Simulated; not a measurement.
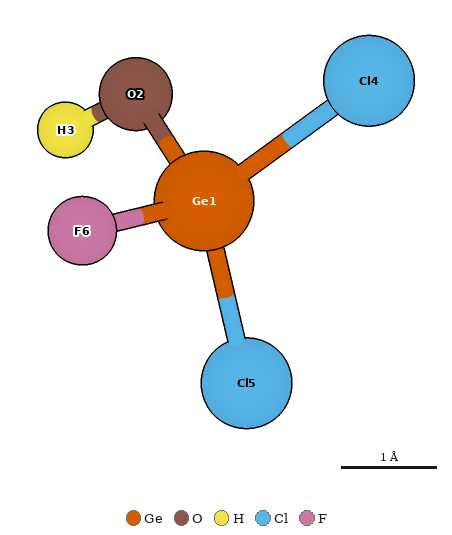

*The starting structure (ball-and-stick view, seen at a tilt; atoms are numbered from 1 in the order of the input). Sticks mark near contacts.*

Bond lengths as drawn: Cl–Ge 2.14 to 2.29 Å, F–Ge 1.76 Å, Ge–O 1.84 Å and H–O 0.96 Å.

Molecular dynamics, with input and output: GeHCl2OF (part 1 of 2)

System: GeHCl2OF.
Method: RKS PBE/def2-mTZVP.

It belongs to a series of runs on one base structure; here: dynamics from the last frame of an earlier run. Figures and captions count atoms from 1; the log counts them from 0 in places.

What the program printed
```
Engine: dft, aarch64-unknown-linux-gnu
Functional definition: PBE
  parameter kappa = 0.804
  parameter beta = 0.06672455060314922
  exchange = pbe_x(kappa = kappa, mu = beta*pi^2/3)
  correlation = pbe_c(beta = beta)
1140 factors; their error is unknown
mean field evaluation 1: about -86317.3202 eV, gradient 7.8e1 eV
mean field evaluation 2: about -86207.9900 eV, gradient 2.1e2 eV
mean field evaluation 4: about -86325.6736 eV, gradient 2.3e1 eV
mean field evaluation 8: about -86326.5385 eV, gradient 1.3e-1 eV
mean field evaluation 16: about -86326.5119 eV, gradient 5.9e-4 eV
mean field -86326.51185353 eV, -3172.4407964059 hartree, gradient 5.8e-5 eV, S^2 0.000000; 0 other end points of the search recorded, 0 dependent functions left out
the calculation of the forces begins
reference -86326.51188748 eV, -3172.4407976536 hartree; 42, 42 occupied and 84, 84 virtual orbitals, 1140 factors
md step     0: t =     0.00 fs  T =   200.0 K  F+E_penalty+E_count = -86326.51185353 eV  E_kin = 0.103408 eV  conserved = -86326.40844553 eV  (29 SCF iters)
these checks for a lower state are left out or cut short: starts, cluster_reference, orbital_swaps, neighbouring_geometries, increment
1140 factors; their error is unknown
mean field -86326.50250789 eV, -3172.4404529600 hartree, gradient 8.3e-6 eV, S^2 0.000000; 0 other end points of the search recorded, 0 dependent functions left out
the calculation of the forces begins
reference -86326.50254180 eV, -3172.4404542061 hartree; 42, 42 occupied and 84, 84 virtual orbitals, 1140 factors
md step     1: t =     0.50 fs  T =   182.4 K  F+E_penalty+E_count = -86326.50250789 eV  E_kin = 0.094298 eV  conserved = -86326.40821018 eV  (32 SCF iters)
[... from here on the SCF iterations and repeated set-up lines of each step are left out, up to the last step ...]
md step     2: t =     1.00 fs  T =   174.3 K  F+E_penalty+E_count = -86326.49825315 eV  E_kin = 0.090121 eV  conserved = -86326.40813176 eV  (31 SCF iters)
md step     3: t =     1.50 fs  T =   178.0 K  F+E_penalty+E_count = -86326.50027529 eV  E_kin = 0.092015 eV  conserved = -86326.40826046 eV  (32 SCF iters)
md step     4: t =     2.00 fs  T =   189.8 K  F+E_penalty+E_count = -86326.50663675 eV  E_kin = 0.098125 eV  conserved = -86326.40851140 eV  (31 SCF iters)
md step     5: t =     2.50 fs  T =   202.7 K  F+E_penalty+E_count = -86326.51352965 eV  E_kin = 0.104796 eV  conserved = -86326.40873315 eV  (31 SCF iters)
md step     6: t =     3.00 fs  T =   210.3 K  F+E_penalty+E_count = -86326.51753766 eV  E_kin = 0.108721 eV  conserved = -86326.40881625 eV  (31 SCF iters)
md step     7: t =     3.50 fs  T =   210.0 K  F+E_penalty+E_count = -86326.51732635 eV  E_kin = 0.108582 eV  conserved = -86326.40874470 eV  (31 SCF iters)
md step     8: t =     4.00 fs  T =   203.8 K  F+E_penalty+E_count = -86326.51395138 eV  E_kin = 0.105376 eV  conserved = -86326.40857515 eV  (31 SCF iters)
md step     9: t =     4.50 fs  T =   196.6 K  F+E_penalty+E_count = -86326.51003490 eV  E_kin = 0.101647 eV  conserved = -86326.40838800 eV  (31 SCF iters)
md step    10: t =     5.00 fs  T =   193.9 K  F+E_penalty+E_count = -86326.50852021 eV  E_kin = 0.100269 eV  conserved = -86326.40825150 eV  (31 SCF iters)
md step    11: t =     5.50 fs  T =   199.9 K  F+E_penalty+E_count = -86326.51157676 eV  E_kin = 0.103370 eV  conserved = -86326.40820687 eV  (29 SCF iters)
md step    12: t =     6.00 fs  T =   215.9 K  F+E_penalty+E_count = -86326.51991846 eV  E_kin = 0.111652 eV  conserved = -86326.40826659 eV  (31 SCF iters)
md step    13: t =     6.50 fs  T =   240.2 K  F+E_penalty+E_count = -86326.53259315 eV  E_kin = 0.124178 eV  conserved = -86326.40841511 eV  (32 SCF iters)
md step    14: t =     7.00 fs  T =   268.1 K  F+E_penalty+E_count = -86326.54724200 eV  E_kin = 0.138634 eV  conserved = -86326.40860848 eV  (33 SCF iters)
md step    15: t =     7.50 fs  T =   294.1 K  F+E_penalty+E_count = -86326.56082196 eV  E_kin = 0.152045 eV  conserved = -86326.40877707 eV  (31 SCF iters)
md step    16: t =     8.00 fs  T =   313.1 K  F+E_penalty+E_count = -86326.57071744 eV  E_kin = 0.161875 eV  conserved = -86326.40884267 eV  (32 SCF iters)
md step    17: t =     8.50 fs  T =   323.4 K  F+E_penalty+E_count = -86326.57595239 eV  E_kin = 0.167198 eV  conserved = -86326.40875423 eV  (32 SCF iters)
md step    18: t =     9.00 fs  T =   327.6 K  F+E_penalty+E_count = -86326.57792479 eV  E_kin = 0.169389 eV  conserved = -86326.40853534 eV  (29 SCF iters)
md step    19: t =     9.50 fs  T =   332.1 K  F+E_penalty+E_count = -86326.57998812 eV  E_kin = 0.171689 eV  conserved = -86326.40829869 eV  (31 SCF iters)
md step    20: t =    10.00 fs  T =   343.4 K  F+E_penalty+E_count = -86326.58572055 eV  E_kin = 0.177531 eV  conserved = -86326.40819000 eV  (31 SCF iters)
md step    21: t =    10.50 fs  T =   364.5 K  F+E_penalty+E_count = -86326.59675705 eV  E_kin = 0.188475 eV  conserved = -86326.40828189 eV  (30 SCF iters)
md step    22: t =    11.00 fs  T =   393.0 K  F+E_penalty+E_count = -86326.61171489 eV  E_kin = 0.203199 eV  conserved = -86326.40851598 eV  (29 SCF iters)
md step    23: t =    11.50 fs  T =   422.2 K  F+E_penalty+E_count = -86326.62705211 eV  E_kin = 0.218302 eV  conserved = -86326.40875036 eV  (30 SCF iters)
md step    24: t =    12.00 fs  T =   445.4 K  F+E_penalty+E_count = -86326.63917487 eV  E_kin = 0.230310 eV  conserved = -86326.40886484 eV  (31 SCF iters)
md step    25: t =    12.50 fs  T =   459.2 K  F+E_penalty+E_count = -86326.64627457 eV  E_kin = 0.237449 eV  conserved = -86326.40882567 eV  (31 SCF iters)
md step    26: t =    13.00 fs  T =   464.6 K  F+E_penalty+E_count = -86326.64890582 eV  E_kin = 0.240230 eV  conserved = -86326.40867587 eV  (32 SCF iters)
md step    27: t =    13.50 fs  T =   465.9 K  F+E_penalty+E_count = -86326.64937091 eV  E_kin = 0.240879 eV  conserved = -86326.40849240 eV  (32 SCF iters)
md step    28: t =    14.00 fs  T =   468.4 K  F+E_penalty+E_count = -86326.65054694 eV  E_kin = 0.242202 eV  conserved = -86326.40834528 eV  (31 SCF iters)
md step    29: t =    14.50 fs  T =   476.7 K  F+E_penalty+E_count = -86326.65476573 eV  E_kin = 0.246485 eV  conserved = -86326.40828112 eV  (32 SCF iters)
md step    30: t =    15.00 fs  T =   492.7 K  F+E_penalty+E_count = -86326.66305362 eV  E_kin = 0.254735 eV  conserved = -86326.40831829 eV  (33 SCF iters)
md step    31: t =    15.50 fs  T =   515.2 K  F+E_penalty+E_count = -86326.67482315 eV  E_kin = 0.266375 eV  conserved = -86326.40844800 eV  (32 SCF iters)
md step    32: t =    16.00 fs  T =   540.4 K  F+E_penalty+E_count = -86326.68802153 eV  E_kin = 0.279388 eV  conserved = -86326.40863402 eV  (30 SCF iters)
md step    33: t =    16.50 fs  T =   562.7 K  F+E_penalty+E_count = -86326.69973621 eV  E_kin = 0.290923 eV  conserved = -86326.40881274 eV  (31 SCF iters)
md step    34: t =    17.00 fs  T =   577.0 K  F+E_penalty+E_count = -86326.70721918 eV  E_kin = 0.298314 eV  conserved = -86326.40890562 eV  (30 SCF iters)
md step    35: t =    17.50 fs  T =   580.7 K  F+E_penalty+E_count = -86326.70911080 eV  E_kin = 0.300260 eV  conserved = -86326.40885078 eV  (30 SCF iters)
md step    36: t =    18.00 fs  T =   575.8 K  F+E_penalty+E_count = -86326.70635180 eV  E_kin = 0.297702 eV  conserved = -86326.40865011 eV  (31 SCF iters)
md step    37: t =    18.50 fs  T =   568.0 K  F+E_penalty+E_count = -86326.70208432 eV  E_kin = 0.293687 eV  conserved = -86326.40839758 eV  (29 SCF iters)
md step    38: t =    19.00 fs  T =   564.6 K  F+E_penalty+E_count = -86326.70017805 eV  E_kin = 0.291936 eV  conserved = -86326.40824224 eV  (31 SCF iters)
md step    39: t =    19.50 fs  T =   570.0 K  F+E_penalty+E_count = -86326.70299209 eV  E_kin = 0.294706 eV  conserved = -86326.40828591 eV  (29 SCF iters)
md step    40: t =    20.00 fs  T =   582.9 K  F+E_penalty+E_count = -86326.70987069 eV  E_kin = 0.301369 eV  conserved = -86326.40850143 eV  (29 SCF iters)
md step    41: t =    20.50 fs  T =   597.2 K  F+E_penalty+E_count = -86326.71754640 eV  E_kin = 0.308792 eV  conserved = -86326.40875427 eV  (30 SCF iters)
md step    42: t =    21.00 fs  T =   605.8 K  F+E_penalty+E_count = -86326.72213874 eV  E_kin = 0.313233 eV  conserved = -86326.40890572 eV  (30 SCF iters)
md step    43: t =    21.50 fs  T =   604.1 K  F+E_penalty+E_count = -86326.72126329 eV  E_kin = 0.312367 eV  conserved = -86326.40889636 eV  (30 SCF iters)
md step    44: t =    22.00 fs  T =   592.3 K  F+E_penalty+E_count = -86326.71499279 eV  E_kin = 0.306237 eV  conserved = -86326.40875539 eV  (30 SCF iters)
md step    45: t =    22.50 fs  T =   574.3 K  F+E_penalty+E_count = -86326.70547258 eV  E_kin = 0.296914 eV  conserved = -86326.40855849 eV  (30 SCF iters)
md step    46: t =    23.00 fs  T =   555.8 K  F+E_penalty+E_count = -86326.69577269 eV  E_kin = 0.287389 eV  conserved = -86326.40838382 eV  (30 SCF iters)
md step    47: t =    23.50 fs  T =   542.2 K  F+E_penalty+E_count = -86326.68865196 eV  E_kin = 0.280364 eV  conserved = -86326.40828754 eV  (30 SCF iters)
md step    48: t =    24.00 fs  T =   536.4 K  F+E_penalty+E_count = -86326.68564147 eV  E_kin = 0.277344 eV  conserved = -86326.40829715 eV  (29 SCF iters)
md step    49: t =    24.50 fs  T =   538.0 K  F+E_penalty+E_count = -86326.68659043 eV  E_kin = 0.278180 eV  conserved = -86326.40841067 eV  (30 SCF iters)
md step    50: t =    25.00 fs  T =   543.7 K  F+E_penalty+E_count = -86326.68970514 eV  E_kin = 0.281110 eV  conserved = -86326.40859516 eV  (30 SCF iters)
md step    51: t =    25.50 fs  T =   547.9 K  F+E_penalty+E_count = -86326.69209822 eV  E_kin = 0.283312 eV  conserved = -86326.40878671 eV  (30 SCF iters)
md step    52: t =    26.00 fs  T =   545.3 K  F+E_penalty+E_count = -86326.69082745 eV  E_kin = 0.281928 eV  conserved = -86326.40889977 eV  (30 SCF iters)
md step    53: t =    26.50 fs  T =   532.6 K  F+E_penalty+E_count = -86326.68423317 eV  E_kin = 0.275373 eV  conserved = -86326.40885994 eV  (30 SCF iters)
md step    54: t =    27.00 fs  T =   511.4 K  F+E_penalty+E_count = -86326.67304521 eV  E_kin = 0.264389 eV  conserved = -86326.40865643 eV  (30 SCF iters)
md step    55: t =    27.50 fs  T =   487.6 K  F+E_penalty+E_count = -86326.66046857 eV  E_kin = 0.252088 eV  conserved = -86326.40838093 eV  (30 SCF iters)
md step    56: t =    28.00 fs  T =   469.1 K  F+E_penalty+E_count = -86326.65073319 eV  E_kin = 0.242537 eV  conserved = -86326.40819586 eV  (30 SCF iters)
md step    57: t =    28.50 fs  T =   461.1 K  F+E_penalty+E_count = -86326.64665142 eV  E_kin = 0.238429 eV  conserved = -86326.40822226 eV  (28 SCF iters)
md step    58: t =    29.00 fs  T =   463.0 K  F+E_penalty+E_count = -86326.64782671 eV  E_kin = 0.239386 eV  conserved = -86326.40844086 eV  (30 SCF iters)
md step    59: t =    29.50 fs  T =   468.5 K  F+E_penalty+E_count = -86326.65093798 eV  E_kin = 0.242230 eV  conserved = -86326.40870777 eV  (31 SCF iters)
md step    60: t =    30.00 fs  T =   470.0 K  F+E_penalty+E_count = -86326.65187310 eV  E_kin = 0.243004 eV  conserved = -86326.40886892 eV  (30 SCF iters)
md step    61: t =    30.50 fs  T =   462.6 K  F+E_penalty+E_count = -86326.64806503 eV  E_kin = 0.239207 eV  conserved = -86326.40885795 eV  (31 SCF iters)
md step    62: t =    31.00 fs  T =   446.5 K  F+E_penalty+E_count = -86326.63956754 eV  E_kin = 0.230860 eV  conserved = -86326.40870778 eV  (31 SCF iters)
md step    63: t =    31.50 fs  T =   425.7 K  F+E_penalty+E_count = -86326.62862511 eV  E_kin = 0.220123 eV  conserved = -86326.40850255 eV  (30 SCF iters)
md step    64: t =    32.00 fs  T =   406.3 K  F+E_penalty+E_count = -86326.61840028 eV  E_kin = 0.210073 eV  conserved = -86326.40832771 eV  (30 SCF iters)
md step    65: t =    32.50 fs  T =   393.4 K  F+E_penalty+E_count = -86326.61162874 eV  E_kin = 0.203387 eV  conserved = -86326.40824220 eV  (31 SCF iters)
md step    66: t =    33.00 fs  T =   389.5 K  F+E_penalty+E_count = -86326.60965952 eV  E_kin = 0.201388 eV  conserved = -86326.40827155 eV  (30 SCF iters)
md step    67: t =    33.50 fs  T =   393.8 K  F+E_penalty+E_count = -86326.61203126 eV  E_kin = 0.203624 eV  conserved = -86326.40840755 eV  (29 SCF iters)
md step    68: t =    34.00 fs  T =   402.3 K  F+E_penalty+E_count = -86326.61660694 eV  E_kin = 0.207998 eV  conserved = -86326.40860855 eV  (30 SCF iters)
md step    69: t =    34.50 fs  T =   409.0 K  F+E_penalty+E_count = -86326.62026269 eV  E_kin = 0.211461 eV  conserved = -86326.40880137 eV  (29 SCF iters)
md step    70: t =    35.00 fs  T =   408.4 K  F+E_penalty+E_count = -86326.62006872 eV  E_kin = 0.211173 eV  conserved = -86326.40889553 eV  (29 SCF iters)
md step    71: t =    35.50 fs  T =   398.2 K  F+E_penalty+E_count = -86326.61468940 eV  E_kin = 0.205866 eV  conserved = -86326.40882307 eV  (29 SCF iters)
md step    72: t =    36.00 fs  T =   380.6 K  F+E_penalty+E_count = -86326.60537464 eV  E_kin = 0.196781 eV  conserved = -86326.40859366 eV  (30 SCF iters)
md step    73: t =    36.50 fs  T =   362.5 K  F+E_penalty+E_count = -86326.59573030 eV  E_kin = 0.187408 eV  conserved = -86326.40832213 eV  (30 SCF iters)
md step    74: t =    37.00 fs  T =   351.5 K  F+E_penalty+E_count = -86326.58992626 eV  E_kin = 0.181751 eV  conserved = -86326.40817549 eV  (30 SCF iters)
md step    75: t =    37.50 fs  T =   351.9 K  F+E_penalty+E_count = -86326.59019197 eV  E_kin = 0.181941 eV  conserved = -86326.40825138 eV  (30 SCF iters)
md step    76: t =    38.00 fs  T =   361.4 K  F+E_penalty+E_count = -86326.59537234 eV  E_kin = 0.186875 eV  conserved = -86326.40849708 eV  (28 SCF iters)
md step    77: t =    38.50 fs  T =   373.2 K  F+E_penalty+E_count = -86326.60170292 eV  E_kin = 0.192948 eV  conserved = -86326.40875494 eV  (30 SCF iters)
md step    78: t =    39.00 fs  T =   379.6 K  F+E_penalty+E_count = -86326.60516008 eV  E_kin = 0.196276 eV  conserved = -86326.40888431 eV  (30 SCF iters)
md step    79: t =    39.50 fs  T =   376.7 K  F+E_penalty+E_count = -86326.60362031 eV  E_kin = 0.194778 eV  conserved = -86326.40884196 eV  (30 SCF iters)
md step    80: t =    40.00 fs  T =   365.4 K  F+E_penalty+E_count = -86326.59759791 eV  E_kin = 0.188922 eV  conserved = -86326.40867585 eV  (30 SCF iters)
md step    81: t =    40.50 fs  T =   350.3 K  F+E_penalty+E_count = -86326.58958135 eV  E_kin = 0.181109 eV  conserved = -86326.40847196 eV  (30 SCF iters)
md step    82: t =    41.00 fs  T =   337.3 K  F+E_penalty+E_count = -86326.58271930 eV  E_kin = 0.174410 eV  conserved = -86326.40830905 eV  (30 SCF iters)
md step    83: t =    41.50 fs  T =   331.4 K  F+E_penalty+E_count = -86326.57956598 eV  E_kin = 0.171328 eV  conserved = -86326.40823762 eV  (30 SCF iters)
md step    84: t =    42.00 fs  T =   334.5 K  F+E_penalty+E_count = -86326.58125001 eV  E_kin = 0.172974 eV  conserved = -86326.40827629 eV  (30 SCF iters)
md step    85: t =    42.50 fs  T =   345.7 K  F+E_penalty+E_count = -86326.58715887 eV  E_kin = 0.178746 eV  conserved = -86326.40841325 eV  (30 SCF iters)
md step    86: t =    43.00 fs  T =   360.8 K  F+E_penalty+E_count = -86326.59513282 eV  E_kin = 0.186526 eV  conserved = -86326.40860684 eV  (30 SCF iters)
md step    87: t =    43.50 fs  T =   374.0 K  F+E_penalty+E_count = -86326.60215182 eV  E_kin = 0.193364 eV  conserved = -86326.40878750 eV  (30 SCF iters)
md step    88: t =    44.00 fs  T =   380.2 K  F+E_penalty+E_count = -86326.60545031 eV  E_kin = 0.196577 eV  conserved = -86326.40887330 eV  (30 SCF iters)
md step    89: t =    44.50 fs  T =   377.1 K  F+E_penalty+E_count = -86326.60379545 eV  E_kin = 0.194992 eV  conserved = -86326.40880338 eV  (30 SCF iters)
md step    90: t =    45.00 fs  T =   367.1 K  F+E_penalty+E_count = -86326.59837080 eV  E_kin = 0.189782 eV  conserved = -86326.40858858 eV  (30 SCF iters)
md step    91: t =    45.50 fs  T =   356.3 K  F+E_penalty+E_count = -86326.59254323 eV  E_kin = 0.184210 eV  conserved = -86326.40833373 eV  (30 SCF iters)
md step    92: t =    46.00 fs  T =   352.1 K  F+E_penalty+E_count = -86326.59022980 eV  E_kin = 0.182040 eV  conserved = -86326.40819017 eV  (31 SCF iters)
md step    93: t =    46.50 fs  T =   358.5 K  F+E_penalty+E_count = -86326.59361936 eV  E_kin = 0.185370 eV  conserved = -86326.40824951 eV  (31 SCF iters)
md step    94: t =    47.00 fs  T =   373.9 K  F+E_penalty+E_count = -86326.60181109 eV  E_kin = 0.193341 eV  conserved = -86326.40847012 eV  (31 SCF iters)
md step    95: t =    47.50 fs  T =   392.1 K  F+E_penalty+E_count = -86326.61142530 eV  E_kin = 0.202713 eV  conserved = -86326.40871219 eV  (30 SCF iters)
md step    96: t =    48.00 fs  T =   405.8 K  F+E_penalty+E_count = -86326.61868344 eV  E_kin = 0.209839 eV  conserved = -86326.40884484 eV  (30 SCF iters)
md step    97: t =    48.50 fs  T =   411.2 K  F+E_penalty+E_count = -86326.62141524 eV  E_kin = 0.212594 eV  conserved = -86326.40882095 eV  (30 SCF iters)
md step    98: t =    49.00 fs  T =   408.4 K  F+E_penalty+E_count = -86326.61984687 eV  E_kin = 0.211170 eV  conserved = -86326.40867722 eV  (30 SCF iters)
md step    99: t =    49.50 fs  T =   401.5 K  F+E_penalty+E_count = -86326.61610539 eV  E_kin = 0.207616 eV  conserved = -86326.40848968 eV  (30 SCF iters)
these checks for a lower state are left out or cut short: starts, cluster_reference, orbital_swaps, neighbouring_geometries, increment
1140 factors; their error is unknown
mean field -86326.61306672 eV, -3172.4445159219 hartree, gradient 2.7e-5 eV, S^2 0.000000; 0 other end points of the search recorded, 0 dependent functions left out
the calculation of the forces begins
reference -86326.61309970 eV, -3172.4445171340 hartree; 42, 42 occupied and 84, 84 virtual orbitals, 1140 factors
1140 factors; their error is unknown
mean field evaluation 832: about -86326.6131 eV, gradient 6.2e-4 eV
mean field -86326.61306672 eV, -3172.4445159219 hartree, gradient 2.7e-5 eV, S^2 0.000000; 1 other end points of the search recorded, 0 dependent functions left out
the calculation of the forces begins
reference -86326.61309970 eV, -3172.4445171340 hartree; 42, 42 occupied and 84, 84 virtual orbitals, 1140 factors
md step   100: t =    50.00 fs  T =   396.0 K  F+E_penalty+E_count = -86326.61306672 eV  E_kin = 0.204735 eV  conserved = -86326.40833173 eV  (30 SCF iters)
```

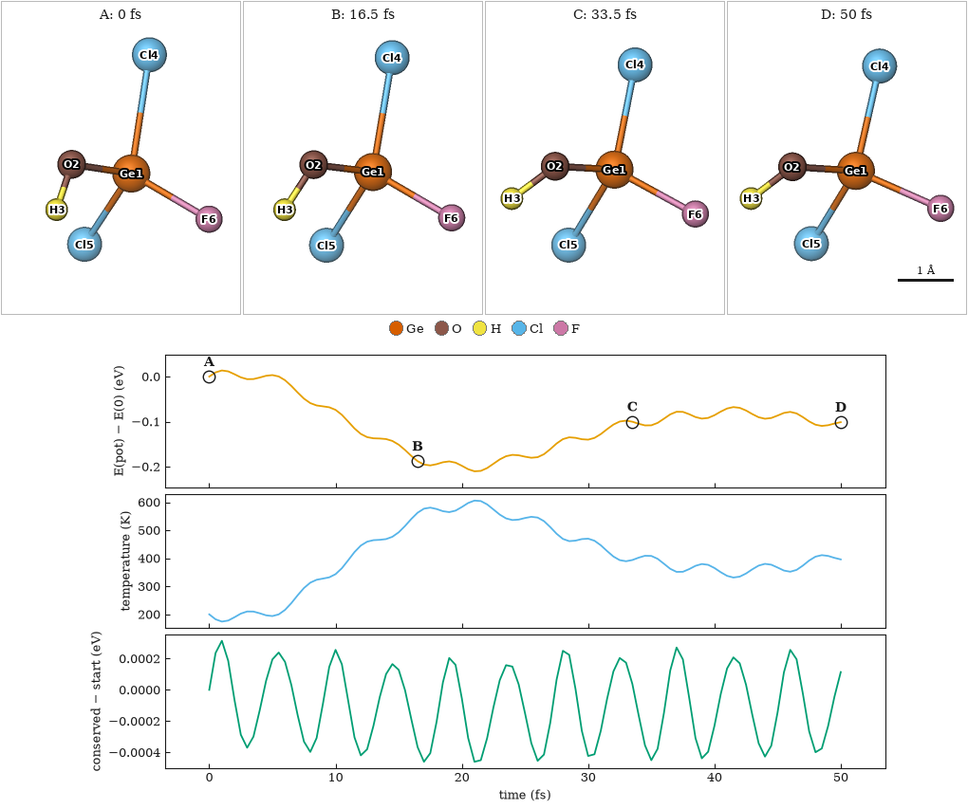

*Frames of the molecular dynamics (ball-and-stick, seen at a tilt) above the curves, on which the letters mark them.*

The trajectory kept here has 101 frames over 50 fs. The temperature starts at 200 K, ranges from 174 to 606 K and averages 407 K over the second half. The potential energy ends 0.101 eV below its first value. The conserved quantity stays within 0.00077 eV. After an unweighted best fit of the last frame on the first, the root-mean-square displacement is 0.34 Å.

Run time: the PBE/def2-mTZVP dynamics run behind this (6 atoms in its input) took 1.9 min (wall time) on 4 threads of Arm Neoverse V1, with a peak memory of 0.18 GiB. Launch command: `dft run input.yaml --threads 4 --pin off --max-ram 5120MiB --backend cpu --events-out ev --progress --plain --runs-dir out`. The host was shared, so the time is rough. The program was a development build.
